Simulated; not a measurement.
# NaTe3I (built on the sites of a database entry of KIO3): the cell at rest

Task: relax NaTe3I (built on the sites of a database entry of KIO3) tightly.

Main program and level: unnamed code; DFT PBE+D4, scalar-relativistic, plane waves, PAW.

The structure was built from a prototype and need not be the compound's stable phase.

### Step 1. Set-up

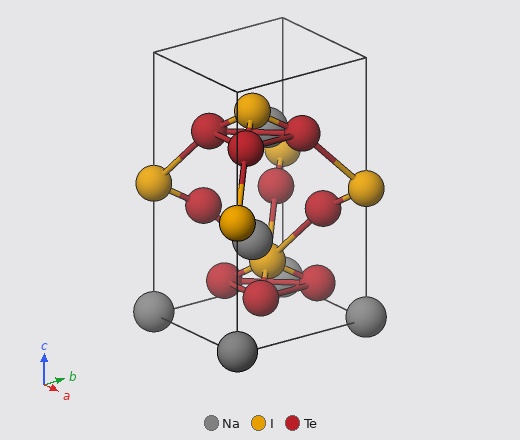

Start, viewed slightly off an axis; sodium grey, iodine orange, tellurium red. This picture shows the conventional cell, with its axes. Some periodic images of atoms are drawn too.

Structure file:

```cif
data_structure
_symmetry_space_group_name_H-M 'R3m:H'
_symmetry_Int_Tables_number 160
_cell_length_a 6.7585
_cell_length_b 6.7585
_cell_length_c 8.4478
_cell_angle_alpha 90.000
_cell_angle_beta 90.000
_cell_angle_gamma 120.000
_cell_volume 334.17
loop_
_atom_site_label
_atom_site_type_symbol
_atom_site_symmetry_multiplicity
_atom_site_Wyckoff_symbol
_atom_site_fract_x
_atom_site_fract_y
_atom_site_fract_z
_atom_site_occupancy
Na1 Na 3 a 0.33333 0.66667 0.67597 1
I1 I 3 a 0.33333 0.66667 0.16667 1
Te1 Te 9 b 0.47900 0.52100 0.06520 1
```

### Step 2. Probe on a coarse mesh

First a cheap look: the gap decides the mesh and the occupations, the pressure tells how far the cell has to move.

input.yaml

```yaml
crystal:
  lattice:
    - [3.37924, 1.95101, 2.81593]
    - [-3.37924, 1.95101, 2.81593]
    - [0.0, -3.90201, 2.81593]
  atoms:
    - { symbol: Na, position: [0.0093, 0.0093, 0.0093] }
    - { symbol: I, position: [0.5, 0.5, 0.5] }
    - { symbol: Te, position: [0.5442, 0.1072, 0.5442] }
    - { symbol: Te, position: [0.5442, 0.5442, 0.1072] }
    - { symbol: Te, position: [0.1072, 0.5442, 0.5442] }
kpoints:
  mp_grid: { grid: [6, 6, 6] }
hamiltonian:
  xc: pbe
  dispersion: d4
scf:
  occupations: { method: gaussian, width: 0.1 }
output:
  forces: true
  stress: true
  eigenvalues: true
```

The run is started by

```bash
> dft run input.yaml --threads 8 --pin off --max-ram 14336MiB --backend cpu --events-out ev --progress --plain --runs-dir out
```

Numbers of over 12 decimals in the logs are rounded to 6 here.

Log:

```text
Engine: dft, aarch64-unknown-linux-gnu
Pseudopotentials: kind: paw
Pseudopotential: Na, paw, valence charge 9, recommended cutoff 420 eV (normal), Na.paw
Pseudopotential: I, paw, valence charge 17, recommended cutoff 420 eV (normal), I.paw
Pseudopotential: Te, paw, valence charge 16, recommended cutoff 420 eV (normal), Te.paw
Functional definition: PBE
  parameter kappa = 0.804
[...]
k-point 0: bands = [... 33 lower, 11.6714, 11.6714, 12.0214, 12.0891, 15.0591, 16.2607, 16.2607, 16.4634, ... 4 higher]
  k-point 1: bands = [... 33 lower, 11.3298, 11.7772, 11.8397, 11.9978, 15.4269, 16.5841, 16.7020, 17.0364, ... 4 higher]
  k-point 2: bands = [... 33 lower, 10.9129, 11.6025, 11.6535, 11.9072, 15.7336, 16.1007, 17.6786, 18.1886, ... 4 higher]
  k-point 31: bands = [... 33 lower, 11.6289, 13.4986, 13.4986, 13.9116, 14.6063, 15.5883, 15.5883, 16.1096, ... 4 higher]
[key lines of the parts left out:]
SCF converged after 7 iterations
Free energy (F): -29904.220706 eV
Fermi energy:    14.239220 eV
P = ⅓ Tr σ = 136.8430 GPa (1368.430 kbar)
```

Elapsed: 2.4 s, on 8 threads of Arm Neoverse V2, shared host; peak memory 0.55 GiB; 17 s of CPU time.

This step gave:

```
pressure           : 136.8 GPa
volume per atom    : 22.28 Å³
gap on the k-mesh  : 0.07492 eV
direct gap on mesh : 0.07492 eV
```

The coarse mesh shows a gap of 0.07 eV and a pressure of 136.8 GPa.

### Step 3. Relaxation

The cell and atoms are relaxed, since residual forces and stress would shift the frequencies.

input.yaml

```yaml
crystal:
  lattice:
    - [4.2664316559, 2.4632273416, 3.1706580485]
    - [-4.2664316559, 2.4632273416, 3.1706580485]
    - [0.0, -4.9264490534, 3.1706624223]
  atoms:
    - { symbol: Na, position: [0.0302885252, 0.0302885252, 0.0302885252] }
    - { symbol: I, position: [0.7226033174, 0.7226033174, 0.7226033174] }
    - { symbol: Te, position: [0.4281399664, 0.0957282247, 0.4281399664] }
    - { symbol: Te, position: [0.4281399664, 0.4281399664, 0.0957282247] }
    - { symbol: Te, position: [0.0957282247, 0.4281399664, 0.4281399664] }
kpoints:
  mp_grid: { grid: [6, 6, 6] }
hamiltonian:
  xc: pbe
  dispersion: d4
scf:
  occupations: { method: gaussian, width: 0.01 }
output:
  forces: true
  stress: true
  eigenvalues: true
  write_density: true
  write_potential: true
  elf: true
  volumetric_format: npy
relax:
  adjacent_minimum: "off"
  f_tol: 0.005
  max_steps: 80
  cell: { stress_tol: 0.05 }
```

Log:

```text
[...]
Crystal: 5 atoms, lattice volume = 199.926 Å³
Basis set: ecut = 420 eV, 3965 PW (Γ), exchange–correlation on 80×80×80 points (8 copies of the dense FFT grid, shifted against one another)
Bands: 45, of which v1, the nominal top of the filled ones, is band 37 counted from 1 (36 counted from 0)
Symmetry: 6 space group operations
[...]
k-points: 32 of 216 (time reversal used)
[...]
SCF iter   1: F=—  HF=-29941.519810 eV  |F-HF|=—  |Δ(HF+E_count)|=         —  Δρ=3.25e-3  dr2=2.76e-2  ethr=1.77e-3  ⟨swp⟩=9.2  Hψ=6595  notcnv=0  defer=1
[...]
SCF iter   7: F=-29941.512821 eV  HF=-29941.512821 eV  |F-HF|=1.11e-8  |Δ(HF+E_count)|=   3.87e-7  Δρ=5.22e-6  dr2=4.57e-8  ethr=1.35e-10  ⟨swp⟩=15.9  Hψ=12559  notcnv=0
SCF 1 converged in 7 iterations: F = -29941.512821 eV  dr2 = 4.57e-8
[...]
relax step   1: F+E_penalty+E_count = -29941.51282104 eV  Δ(F+E_penalty+E_count) = +0.000e0 eV  max|allowed force component| = 1.828e-2 eV/Å  Δτ_max = 0.0000 Å  P = +0.008 GPa  Ω = 199.926 Å³  (7 SCF iters, dr2 threshold 1.00e-7 eV, accepted)
Crystal: 5 atoms, lattice volume = 200.165 Å³
[...]
iter 1 solved again at ethr=2.17e-7 eV; its pass at ethr=3.10e-3 eV (dr2=1.61e-4 eV) is discarded
[...]
SCF iter   6: F=-29941.513038 eV  HF=-29941.513038 eV  |F-HF|=1.89e-9  |Δ(HF+E_count)|=   2.08e-8  Δρ=9.11e-7  dr2=2.99e-9  ethr=2.82e-11  ⟨swp⟩=10.7  Hψ=9216  notcnv=0
SCF 2 converged in 6 iterations: F = -29941.513038 eV  dr2 = 2.99e-9
relax step   2: F+E_penalty+E_count = -29941.51303754 eV  Δ(F+E_penalty+E_count) = -2.165e-4 eV  max|allowed force component| = 8.979e-3 eV/Å  Δτ_max = 0.0029 Å  P = +0.012 GPa  Ω = 200.165 Å³  energy of the carried Pulay correction = -2.453e-5 eV  (6 SCF iters, dr2 threshold 2.09e-8 eV, accepted)
Crystal: 5 atoms, lattice volume = 200.447 Å³
[...]
SCF iter   6: F=-29941.513068 eV  HF=-29941.513068 eV  |F-HF|=1.66e-9  |Δ(HF+E_count)|=   1.57e-8  Δρ=6.74e-7  dr2=1.69e-9  ethr=6.81e-12  ⟨swp⟩=9.3  Hψ=8332  notcnv=0
SCF 3 converged in 6 iterations: F = -29941.513068 eV  dr2 = 1.69e-9
relax step   3: F+E_penalty+E_count = -29941.51306770 eV  Δ(F+E_penalty+E_count) = -3.016e-5 eV  max|allowed force component| = 3.885e-3 eV/Å  Δτ_max = 0.0032 Å  P = -0.011 GPa  Ω = 200.447 Å³  energy of the carried Pulay correction = -5.342e-5 eV  (6 SCF iters, dr2 threshold 5.04e-9 eV, accepted)
[...]
SCF iter   1: F=—  HF=-29941.512174 eV  |F-HF|=—  |Δ(HF+E_count)|=         —  Δρ=9.59e-5  dr2=4.50e-7  ethr=7.77e-7  ⟨swp⟩=4.8  Hψ=10983  notcnv=0
eigensolver tolerance schedule: the retry pair's looser diagonalisation over-reported the residual by 1275.06 of it (diagonalisation noise at 0.47 of the residual, at the tolerance the schedule requests for it); recorded, not acted on — ethr = c·dr2/N_el stays at c = 1.0e-1
SCF iter   2: F=—  HF=-29941.512865 eV  |F-HF|=—  |Δ(HF+E_count)|=   6.91e-4  Δρ=4.84e-5  dr2=1.07e-7  ethr=6.09e-10  ⟨swp⟩=3.0  Hψ=2725  notcnv=0
[...]
SCF iter   6: F=-29941.513129 eV  HF=-29941.513129 eV  |F-HF|=3.64e-11  |Δ(HF+E_count)|=  6.44e-10  Δρ=8.11e-8  dr2=3.33e-11  ethr=1.00e-12  ⟨swp⟩=7.1  Hψ=6979  notcnv=0
SCF 4 converged in 6 iterations: F = -29941.513129 eV  dr2 = 3.33e-11
relax step   4: F+E_penalty+E_count = -29941.51312931 eV  Δ(F+E_penalty+E_count) = -6.162e-5 eV  max|allowed force component| = 3.907e-3 eV/Å  Δτ_max = 0.0000 Å  P = -0.012 GPa  Ω = 200.447 Å³  stress off target by 1.43e-2 GPa  SCF on the basis re-selected at this cell (its energy is not comparable with the rows above)  (6 SCF iters)
basis re-selected at this cell: Δ(F+E_penalty+E_count) = -6.162e-5 eV, ΔP = -0.000 GPa vs the last step (what re-selecting the basis moved, of the pressure what is left beyond the Pulay correction that the steps carried, after the strain that the cell walked since its last selection, with what the two solves' SCF thresholds leave and, on support functions, any second-order correction that the steps lacked; it is no m [...]
SCF converged after 6 iterations
Free energy (F): -29941.513129 eV
[...]
Internal energy: -29941.513129 eV  (E = F + TS)
E sigma→0 (E₀):  -29941.513129 eV
Fermi energy:    5.308266 eV
[...]
--- Forces (eV/Å), atoms counted from 1 ---
  atom   1  Na     0.00000000    -0.00000000    -0.00030623
  atom   2  I     -0.00000000    -0.00000000    -0.00317976
  atom   3  Te    -0.00338386     0.00195368     0.00116176
  atom   4  Te    -0.00000000    -0.00390735     0.00116176
  atom   5  Te     0.00338386     0.00195368     0.00116176
  max |Σ_I F_I| component: 7.15e-7 eV/Å
--- Stress (GPa, compression-positive) ---
       -0.014350      -0.000000      -0.000000
       -0.000000      -0.014350       0.000000
       -0.000000       0.000000      -0.005969
  P = ⅓ Tr σ = -0.0116 GPa (-0.116 kbar)
--- Band table (eV; the first three rows and the last of 32) ---
  k-point 0: bands = [... 33 lower, 3.1343, 3.4289, 4.2482, 4.2482, 5.3944, 7.1666, 7.1666, 8.0993, ... 4 higher]
  k-point 1: bands = [... 33 lower, 3.1788, 3.4212, 4.1677, 4.3586, 5.4880, 6.9311, 7.1248, 8.5149, ... 4 higher]
  k-point 2: bands = [... 33 lower, 3.1986, 3.6373, 4.0476, 4.6279, 5.5469, 6.6697, 7.1230, 8.9796, ... 4 higher]
  k-point 31: bands = [... 33 lower, 3.7076, 3.7076, 5.2217, 5.2217, 6.4794, 6.6519, 6.6519, 8.7190, ... 4 higher]
--- Relaxed structure (3 steps of the walk, 3 accepted, 1 SCFs on fresh bases) ---
  F+E_penalty+E_count = -29941.51312931 eV   max|allowed force component| = 3.907e-3 eV/Å   (the final SCF, on the basis selected at the relaxed cell)
  cell:  # Å, volume = 200.4466 Å³
    - [4.275615, 2.468529, 3.165270]
    - [-4.275615, 2.468529, 3.165270]
    - [-5.585563844788322e-19, -4.937053, 3.165274]
  atoms:
    - { symbol: Na, position: [0.030398, 0.030398, 0.030398] }
    - { symbol: I, position: [0.722771, 0.722771, 0.722771] }
    - { symbol: Te, position: [0.427767, 0.096197, 0.427767] }
    - { symbol: Te, position: [0.427767, 0.427767, 0.096197] }
    - { symbol: Te, position: [0.096197, 0.427767, 0.427767] }
```

Elapsed: 16 s, on 8 threads; peak memory 0.8 GiB.

Relaxation path:

| step | energy less that of the first step (eV) | largest force component (eV/Å) | pressure (GPa) | volume (Å³) |
| --- | --- | --- | --- | --- |
| 1 | 0.0000 | 0.0183 | 0.01 | 199.93 |
| 2 | -0.0002 | 0.0090 | 0.01 | 200.17 |
| 3 | -0.0002 | 0.0039 | -0.01 | 200.45 |
| 4* | -0.0003 | 0.0039 | -0.01 | 200.45 |

Relaxation steps marked * repeat the geometry before them on a plane-wave basis chosen anew for their cell, so energy and pressure can jump there.

The run keeps the 6 symmetry operations that it works with, so distortions that break them were not tested.

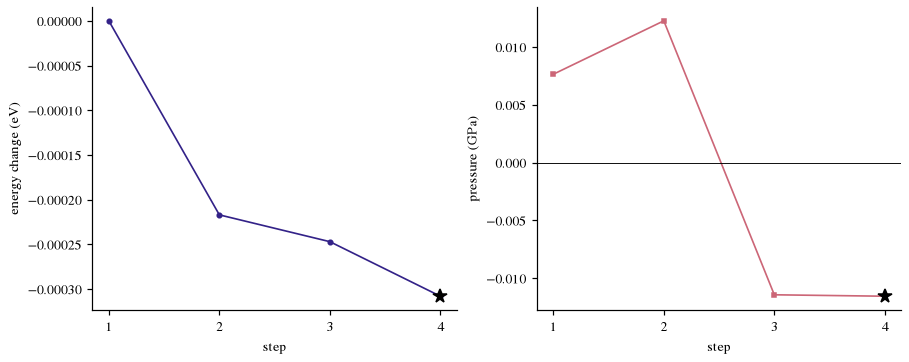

Energy and pressure along the relaxation. Stars mark steps on a basis chosen anew.

| conventional cell, symmetrised | before | after | change |
| --- | --- | --- | --- |
| a (Å) | 8.533 | 8.551 | +0.2 % |
| b (Å) | 8.533 | 8.551 | +0.2 % |
| c (Å) | 9.512 | 9.496 | -0.2 % |
| volume (Å³/atom) | 39.99 | 40.09 | +0.3 % |

Numbers from this step:

| Item | Value |
| --- | --- |
| pressure | -0.01156 GPa |
| gap on the k-mesh | 0.1726 eV |
| volume per atom | 40.09 Å³ |
| direct gap on mesh | 0.7361 eV |

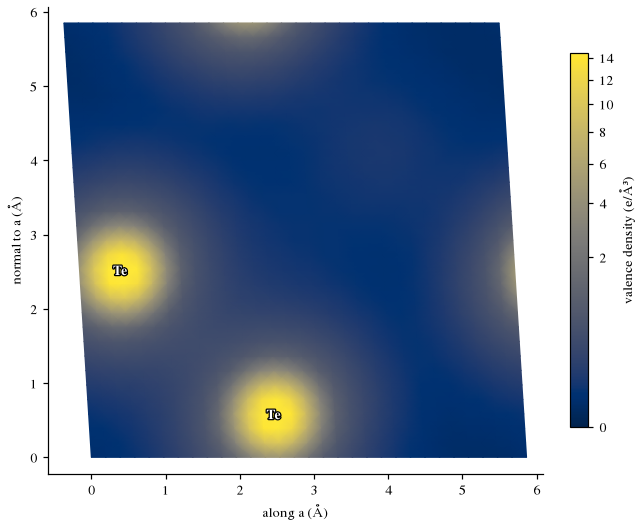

Valence density in the ac plane of the cell as run, not the conventional one, at fractional y = 0.428, with atoms of Te within 0.2 Å of it. It is the smooth field of the valence electrons, not physical close to the nuclei. The colour scale is stretched toward low values.

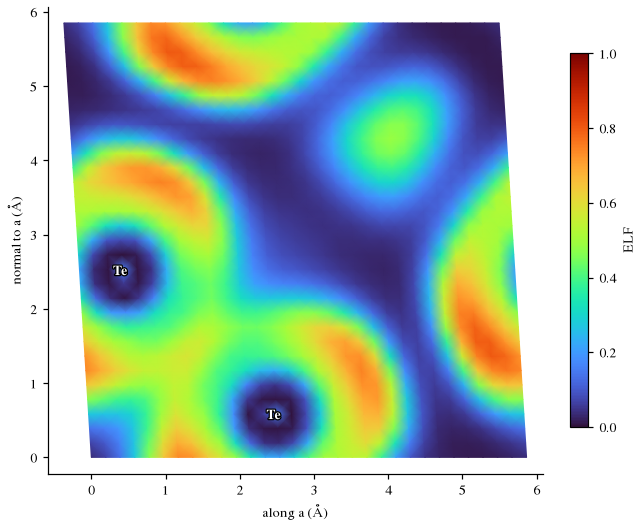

ELF in the ac plane of the cell as run, not the conventional one, at fractional y = 0.428, with atoms of Te within 0.2 Å of it. It is the smooth field of the valence electrons, not physical close to the nuclei.

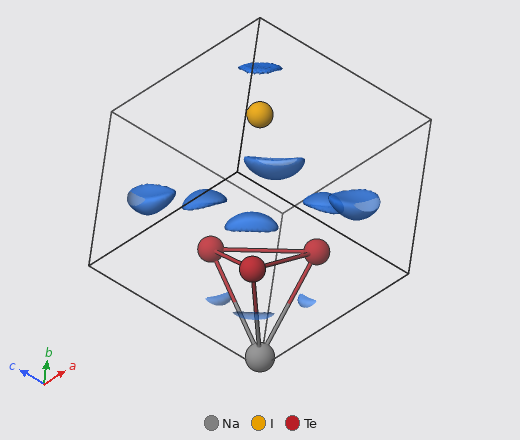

Surface of ELF = 0.81. Drawn on the cell as run, not the conventional one. Bonds to atoms that aren't drawn are left out.

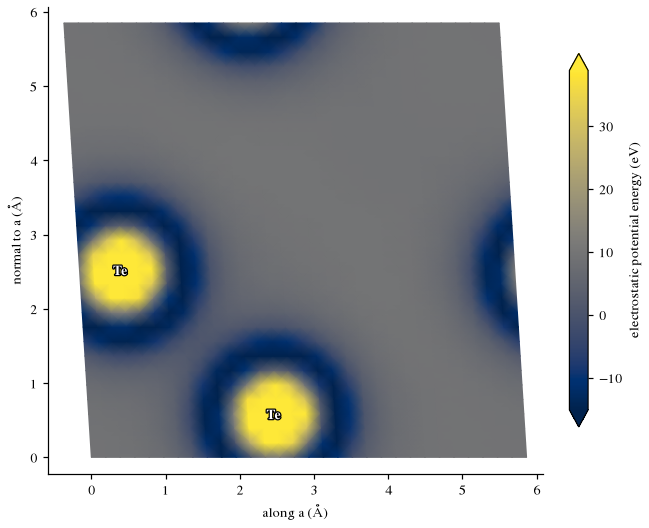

Electrostatic potential energy in the ac plane of the cell as run, not the conventional one, at fractional y = 0.428, with atoms of Te within 0.2 Å of it. With pseudopotentials it is smooth inside the atoms' cores, unlike the true potential.

In this step the volume went from 39.99 to 40.09 Å³/atom.

### Step 4. Tight relaxation

Phonons need a cell at rest on their own settings, so the relaxation is repeated with tight tolerances on forces and stress, using the mesh and the filling of the phonon run that follows.

input.yaml, the sections that differ from step 3:

```yaml
crystal:
  lattice:
    - [4.2756147797, 2.4685292175, 3.1652695127]
    - [-4.2756147797, 2.4685292175, 3.1652695127]
    - [0.0, -4.9370528146, 3.1652738958]
  atoms:
    - { symbol: Na, position: [0.0303979836, 0.0303979836, 0.0303979836] }
    - { symbol: I, position: [0.7227710563, 0.7227710563, 0.7227710563] }
    - { symbol: Te, position: [0.4277667421, 0.0961974762, 0.4277667421] }
    - { symbol: Te, position: [0.4277667421, 0.4277667421, 0.0961974762] }
    - { symbol: Te, position: [0.0961974762, 0.4277667421, 0.4277667421] }
relax:
  adjacent_minimum: "off"
  f_tol: 0.001
  max_steps: 60
  cell: { stress_tol: 0.01 }
# kpoints, hamiltonian, scf, output: as in step 3
```

Log:

```text
[...]
Crystal: 5 atoms, lattice volume = 200.447 Å³
Basis set: ecut = 420 eV, 3965 PW (Γ), exchange–correlation on 80×80×80 points (8 copies of the dense FFT grid, shifted against one another)
Bands: 45, of which v1, the nominal top of the filled ones, is band 37 counted from 1 (36 counted from 0)
[... 1 set-up line as in the run before ...]
[...]
k-points: 32 of 216 (time reversal used)
[...]
cell:  # Å, volume = 200.3599 Å³
    - [4.275173, 2.468274, 3.164555]
    - [-4.275173, 2.468274, 3.164555]
    - [0, -4.936543, 3.164559]
  atoms:
    - { symbol: Na, position: [0.030349, 0.030349, 0.030349] }
    - { symbol: I, position: [0.722631, 0.722631, 0.722631] }
    - { symbol: Te, position: [0.427824, 0.096273, 0.427824] }
    - { symbol: Te, position: [0.427824, 0.427824, 0.096273] }
    - { symbol: Te, position: [0.096273, 0.427824, 0.427824] }
[key lines of the parts left out:]
SCF converged after 9 iterations
Free energy (F): -29941.513136 eV
Fermi energy:    5.313203 eV
P = ⅓ Tr σ = -0.0004 GPa (-0.004 kbar)
```

The job ended after 16 s (8 threads; peak memory 0.79 GiB; 2 min of CPU time).

Little changed from the start: no atom moved by 0.005 Å and no cell edge by 0.1 %.

This step gave:

```
pressure           : -3.80e-4 GPa
volume per atom    : 40.07 Å³
direct gap on mesh : 0.7357 eV
```

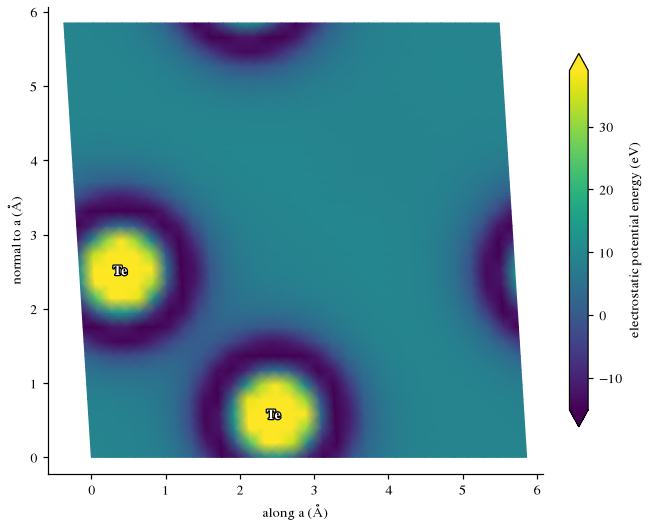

Electrostatic potential energy in the ac plane of the cell as run, not the conventional one, at fractional y = 0.428, with atoms of Te within 0.2 Å of it. With pseudopotentials it is smooth inside the atoms' cores, unlike the true potential.

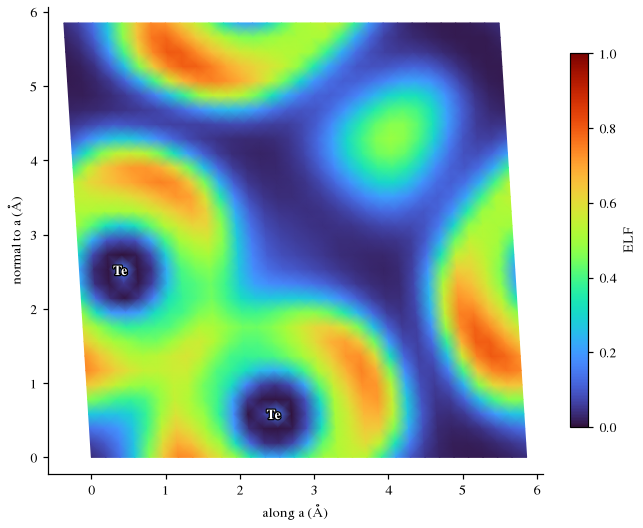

ELF in the ac plane of the cell as run, not the conventional one, at fractional y = 0.428, with atoms of Te within 0.2 Å of it. It is the smooth field of the valence electrons, not physical close to the nuclei.

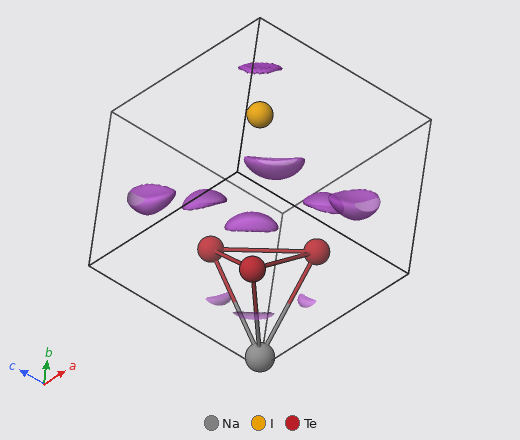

Surface of ELF = 0.81. Drawn on the cell as run, not the conventional one. Bonds to atoms that aren't drawn are left out.

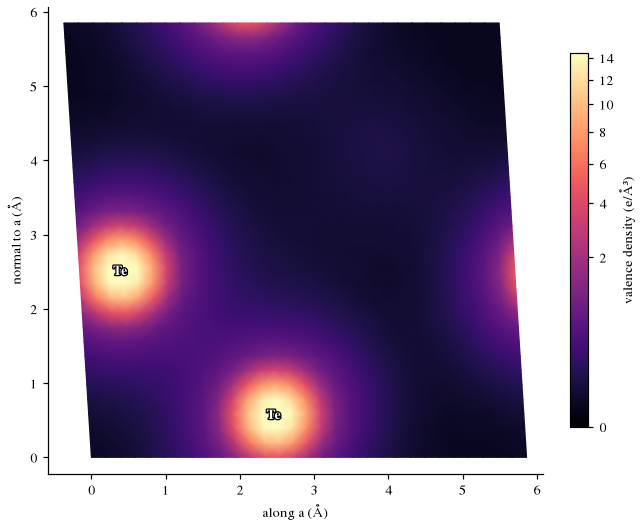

Valence density in the ac plane of the cell as run, not the conventional one, at fractional y = 0.428, with atoms of Te within 0.2 Å of it. It is the smooth field of the valence electrons, not physical close to the nuclei. The colour scale is stretched toward low values.

The largest force component left is 0.57 meV/Å and the pressure is 0.000 GPa, within the tolerances set. The cell now holds 40.07 Å³/atom.

### Step 5. Outcome

```
space group after relaxation (within 0.01 Å) : R3m
lattice constant a                           : 8.550 Å
lattice constant b                           : 8.550 Å
lattice constant c                           : 9.494 Å
volume per atom                              : 40.1 Å³
gap on the k-mesh                            : 0.173 eV
```

In words: The largest force component left is 0.57 meV/Å and the pressure is 0.000 GPa, within the tolerances set. The cell now holds 40.07 Å³/atom. The relaxation keeps the symmetry of its start, so it says nothing on stability against lower symmetry. Spin-orbit coupling is left out, which can matter for the heavy elements here. The starting cell was built on a prototype and not taken from a measurement, so the phase need not exist.

[Logs are printed without paths, hosts, clocks, repeated set-up lines and the standing remarks that a program may print on its own settings, such as how far it seeks lower states.]

[Hosts, paths, dates, database ids (printed as entryN), source tags and the programs' standing remarks are cut or masked in the printed files.]
